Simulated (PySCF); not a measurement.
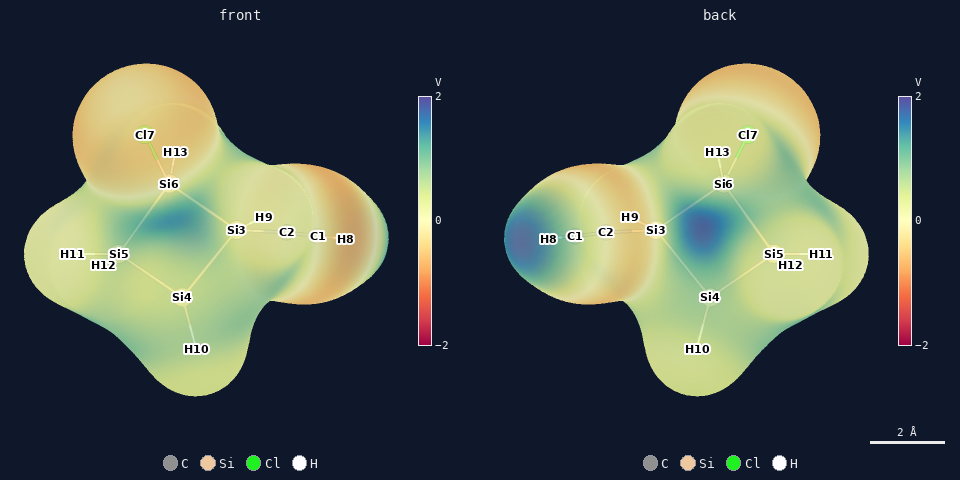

Figure 1: C₂H₆ClSi₄ (doublet). The molecular electrostatic potential painted on the density surface at 0.002 e/bohr³, seen from the front and from behind; red is negative and blue positive.

Geometry: GFN2-xTB.

All numbers below come from PySCF, UKS B3LYP, pcH-1 on C Cl H Si, non-relativistic, mean-field spin-orbit, GIAO.

Input file:

```
{"job": {"kind": "epr", "basis": "pcH-1"}, "charge": 0, "multiplicity": 2}
C      2.983989     0.224063    -1.680424
C      2.087846     0.589801    -0.964020
Si     0.707605     1.039257     0.185256
Si     0.225499    -0.434373     1.956861
Si    -1.709679    -1.230691     0.914077
Si    -1.389740     0.432198    -0.721695
Cl    -2.756799     1.968923    -0.539492
H      3.766008    -0.076683    -2.317687
H      1.031707     2.432829     0.542225
H      1.226159    -1.275773     2.641232
H     -2.914343    -1.168256     1.756415
H     -1.774375    -2.591544     0.352566
H     -1.488266     0.090735    -2.143044
```

Launched as:

```sh
OMP_NUM_THREADS=1 python probes_run.py task.json out
```

**Describe the electrostatic potential map.**

The most negative region (about −0.7 V) lies over C1 and C2, the most positive (about +1.8 V) over Si6 and H8.

The PySCF run behind this (13 atoms in its input) needed 92 s (wall time) on one thread of Intel Xeon Platinum 8581C, with a peak memory of 1 GiB. The host was shared with other jobs.
